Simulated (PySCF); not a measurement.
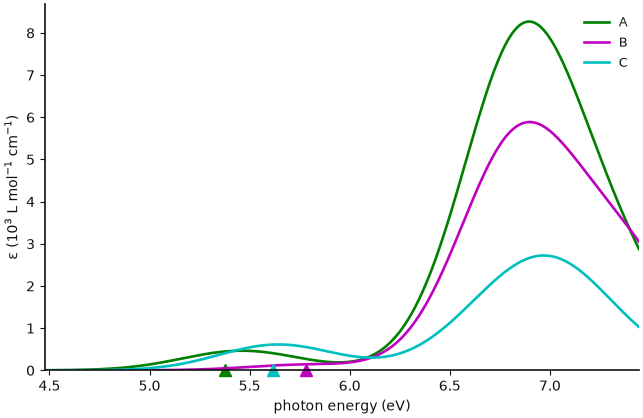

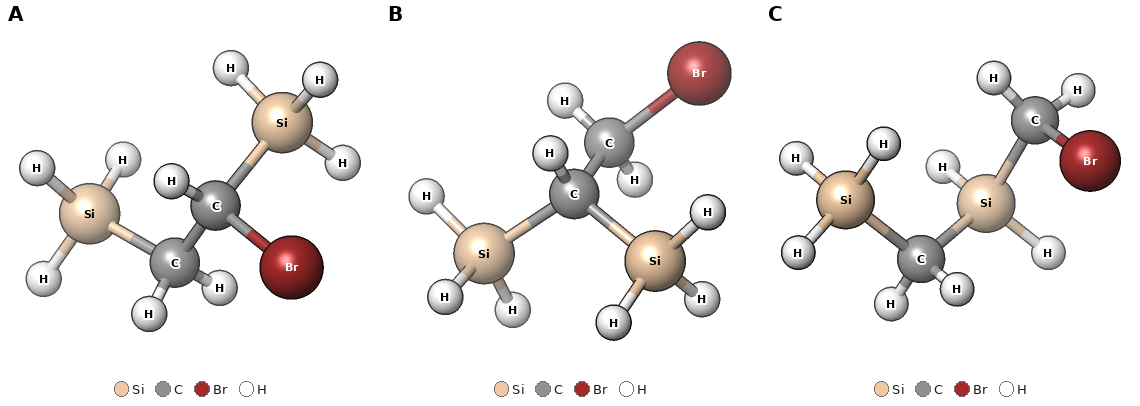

Related molecules: A is C₂H₉BrSi₂, SMILES [SiH3]C[C@H]([SiH3])Br; B is C₂H₉BrSi₂, SMILES [SiH3]C([SiH3])CBr; C is C₂H₉BrSi₂, SMILES [SiH3]C[SiH2]CBr. Vertical TDDFT absorption, B3LYP/def2-SVPD with PySCF 2.14.0, at a GFN2-xTB geometry (no frequency check); Gaussians of 1/e half-width 0.40 eV, triangles mark S1, and the range ends where the computed states of one molecule run out.

**How does the lowest singlet move?**

A: 5.38 eV (f = 0.006, mainly HOMO → LUMO (98 %)); B: 5.78 eV (f = 0.002, mainly HOMO → LUMO (76 %)) (S2 lies within 0.06 eV, too close to order); C: 5.62 eV (f = 0.014, mainly HOMO → LUMO (98 %)). From A to B it shifts 0.40 eV to the blue. From A to C it shifts 0.24 eV to the blue.

**And the brightest state of each within the range drawn?**

A: S5 at 6.87 eV, f = 0.17; B: S5 at 6.88 eV, f = 0.09; C: S6 at 7.07 eV, f = 0.03.

Limits of at least one run: core orbitals are frozen in the response; one conformer of a flexible molecule; spin-orbit coupling is left out, and with Br it can shift these levels and split any degenerate set; the tight-binding geometry is rougher than a DFT one and adds to the error.

Timing: 3 timed runs behind this (TDDFT B3LYP/def2-SVPD; inputs of 14 atoms) took 64 to 77 s of wall time each, on one thread of Arm Neoverse N1. The hosts were shared with other jobs, which can slow a run.
